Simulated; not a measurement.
```sh
dft run in.yaml --threads 2 --pin off --events-out ev --progress --plain --max-ram 4352MiB
```

```yaml
crystal:
  periodic: [false, false, false]
  atoms:
    - {symbol: Al, position_ang: [-0.028917, -0.643162, 0.157909]}
    - {symbol: Sn, position_ang: [0.094869, 2.122565, -0.521892]}
    - {symbol: H, position_ang: [0.986449, -1.178799, 1.248733]}
    - {symbol: H, position_ang: [-1.109524, -1.531796, -0.583878]}
    - {symbol: H, position_ang: [0.807187, 0.373283, -0.994306]}
    - {symbol: H, position_ang: [-0.750064, 0.857920, 0.693434]}
basis:
  gaussian: {orbitals: def2-TZVPP}
magnetization: {spin_polarized: true, initial_magnetization: 1}
hamiltonian: {xc: {name: wB97M-V}}
```

Work out the structure from the coordinates.

Formula AlH₄Sn. The point group is C2v. It is an open-shell species. Coordination, clear cases only: 1 Sn bent.

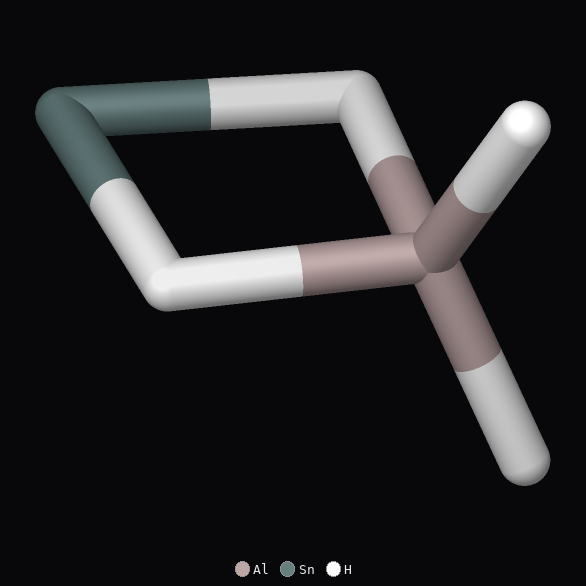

Timing: the wB97M-V/def2-TZVPP run behind this (6 atoms in its input) took 16 s of wall time on 2 threads of Arm Neoverse V1. The host was shared, and the program was a development build.
